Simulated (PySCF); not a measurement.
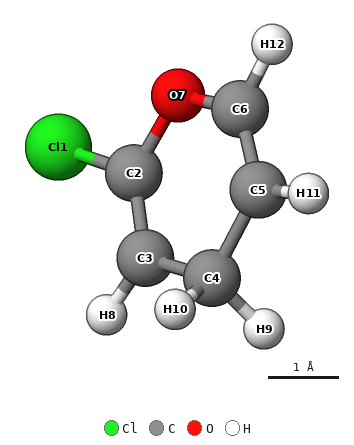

Figure 1. The structure as given in the input (ball-and-stick view, seen at a tilt; atoms are numbered from 1 in the order of the input). Bond lengths as drawn: C–C 1.32 to 1.51 Å, C–Cl 1.72 Å, C–H 1.08 to 1.10 Å and C–O 1.36 to 1.37 Å.

**Spin–spin coupling calculation of C₅H₅ClO**

C₅H₅ClO, SMILES ClC1=CCC=CO1, computed with BP86/def2-SVP indirect spin-spin coupling, non-relativistic, gas phase (PySCF 2.14.0).

The geometry comes from this level: GFN2-xTB. It belongs to a series of runs on one base structure; here: BP86/def2-SVP; aux def2-universal-jkfit.

Input
```
{"job": {"kind": "j", "xc": "BP86", "basis": "def2-SVP", "scf": {"aux": "def2-universal-jkfit"}}, "charge": 0, "multiplicity": 1}
Cl     2.964819     1.184155    -0.012074
C      1.342051     0.607264    -0.000261
C      1.030266    -0.674061    -0.118451
C     -0.400771    -1.141225    -0.103198
C     -1.311485     0.041710     0.061721
C     -0.856853     1.278347     0.168900
O      0.466225     1.636013     0.144235
H      1.807799    -1.410354    -0.227936
H     -0.554183    -1.856645     0.714674
H     -0.632761    -1.673424    -1.034447
H     -2.372588    -0.141976     0.092342
H     -1.481322     2.149511     0.288468
```

The first line tells a small driver script what to run in PySCF; the rest is the geometry in Å.

Run on 1 CPU thread, shared host.

Run as:
```bash
OMP_NUM_THREADS=1 python <driver script> task.json out
```

Log
```
final grid: 105856 points
cycle   1  E = -728.5277639487  dE =  1.008e+00  |g| = 6.187e-01  |ddm| = 4.072e+00
cycle   2  E = -728.3584268617  dE =  1.693e-01  |g| = 1.054e+00  |ddm| = 1.466e+00
cycle   3  E = -728.6042192814  dE = -2.458e-01  |g| = 1.983e-01  |ddm| = 1.039e+00
cycle   4  E = -728.6124379260  dE = -8.219e-03  |g| = 1.145e-01  |ddm| = 3.432e-01
cycle   5  E = -728.6155107013  dE = -3.073e-03  |g| = 2.777e-02  |ddm| = 1.363e-01
cycle   6  E = -728.6156593640  dE = -1.487e-04  |g| = 9.980e-03  |ddm| = 3.252e-02
cycle   7  E = -728.6156808767  dE = -2.151e-05  |g| = 3.855e-03  |ddm| = 1.339e-02
cycle   8  E = -728.6156847528  dE = -3.876e-06  |g| = 8.397e-04  |ddm| = 4.351e-03
cycle   9  E = -728.6156849231  dE = -1.704e-07  |g| = 2.003e-04  |ddm| = 1.237e-03
cycle  10  E = -728.6156849334  dE = -1.023e-08  |g| = 7.921e-05  |ddm| = 3.964e-04
cycle  11  E = -728.6156849349  dE = -1.486e-09  |g| = 2.967e-05  |ddm| = 1.299e-04
cycle  12  E = -728.6156849351  dE = -2.133e-10  |g| = 4.080e-06  |ddm| = 3.531e-05
converged SCF energy = -728.6156849351

Indirect spin-spin couplings (Hz)
  i      j    bonds     total        FC       PSO       DSO        SD
  1 C    2 C    1    214.211   220.908    -7.028     0.330         -
  1 C    3 C    2     -0.839    -0.799    -0.072     0.032         -
  1 C    4 C    3     13.957    13.917     0.002     0.039         -
  1 C    5 C    2     -4.080    -4.013    -0.080     0.013         -
  1 C    6 O    1     38.553    35.469     3.276    -0.192         -
  1 C    7 H    2     -3.375    -2.268    -0.988    -0.119         -
  1 C    8 H    3      6.680     6.749     0.156    -0.225         -
  1 C    9 H    3      6.635     6.705     0.154    -0.224         -
  1 C   10 H    4     -0.504    -0.379     0.248    -0.373         -
  1 C   11 H    3      9.067     9.255     0.343    -0.531         -
  2 C    3 C    1     87.431    87.829    -0.656     0.257         -
  2 C    4 C    2     -3.590    -3.991     0.360     0.042         -
  2 C    5 C    3      9.934     9.952    -0.033     0.015         -
  2 C    6 O    2      0.956    -0.825     1.766     0.014         -
  2 C    7 H    1    223.449   222.058     0.319     1.072         -
  2 C    8 H    2     -8.719    -8.814     0.109    -0.014         -
  2 C    9 H    2     -8.720    -8.815     0.109    -0.014         -
  2 C   10 H    3      6.837     6.911     0.343    -0.417         -
  2 C   11 H    4     -0.850    -0.652     0.254    -0.453         -
  3 C    4 C    1     88.150    88.671    -0.765     0.244         -
  3 C    5 C    2     -3.585    -3.390    -0.189    -0.005         -
  3 C    6 O    3     -0.611    -0.798     0.180     0.006         -
  3 C    7 H    2      1.145     1.152     0.185    -0.192         -
  3 C    8 H    1    162.364   160.798     0.655     0.912         -
  3 C    9 H    1    162.384   160.818     0.655     0.912         -
  3 C   10 H    2      1.920     1.984     0.162    -0.226         -
  3 C   11 H    3      6.509     6.751     0.238    -0.480         -
  4 C    5 C    1    192.776   200.428    -7.898     0.247         -
  4 C    6 O    2      2.534     0.622     1.894     0.018         -
  4 C    7 H    3      6.052     6.129     0.341    -0.418         -
  4 C    8 H    2     -9.184    -9.232     0.105    -0.056         -
  4 C    9 H    2     -9.182    -9.231     0.105    -0.056         -
  4 C   10 H    1    219.156   217.946     0.264     0.947         -
  4 C   11 H    2      6.519     7.793    -0.821    -0.454         -
  5 C    6 O    1     38.884    36.793     2.248    -0.158         -
  5 C    7 H    4      0.624     0.829     0.231    -0.436         -
  5 C    8 H    3      6.023     6.173     0.174    -0.324         -
  5 C    9 H    3      6.001     6.151     0.173    -0.323         -
  5 C   10 H    2      5.587     7.045    -1.129    -0.329         -
  5 C   11 H    1    250.827   250.035    -0.296     1.088         -
  6 O    7 H    3     -0.682    -1.346     0.383     0.281         -
  6 O    8 H    4     -2.605    -2.775     0.005     0.165         -
  6 O    9 H    4     -2.627    -2.795     0.004     0.164         -
  6 O   10 H    3     -3.759    -4.443     0.408     0.276         -
  6 O   11 H    2    -26.257   -26.323     0.005     0.061         -
  7 H    8 H    3      2.502     2.491     0.487    -0.475         -
  7 H    9 H    3      2.478     2.469     0.491    -0.483         -
  7 H   10 H    4      0.597     1.109     1.290    -1.802         -
  7 H   11 H    5     -0.302     0.381     1.264    -1.947         -
  8 H    9 H    2    -15.145   -14.906     1.769    -2.008         -
  8 H   10 H    3      2.319     2.404     0.510    -0.595         -
  8 H   11 H    4     -2.106    -1.547     1.124    -1.684         -
  9 H   10 H    3      2.298     2.385     0.514    -0.601         -
  9 H   11 H    4     -2.122    -1.562     1.124    -1.684         -
 10 H   11 H    3      3.979     4.307     0.208    -0.535         -
```

Results in brief

```json
{"quantity": "outcome", "value": "converged"}
{"quantity": "total energy", "value": "−728.615685 hartree"}
{"quantity": "HOMO", "value": "−5.20 eV"}
{"quantity": "LUMO", "value": "−1.10 eV"}
{"quantity": "dipole moment", "value": "1.90 D"}
{"quantity": "wall time", "value": "13 s"}
{"quantity": "peak memory", "value": "0.49 GiB"}
```

Notes

Settings chosen away from the usual ones: BP86/def2-SVP; aux def2-universal-jkfit.

Hardware: one thread of Arm Neoverse V2. The machine was shared with other jobs.
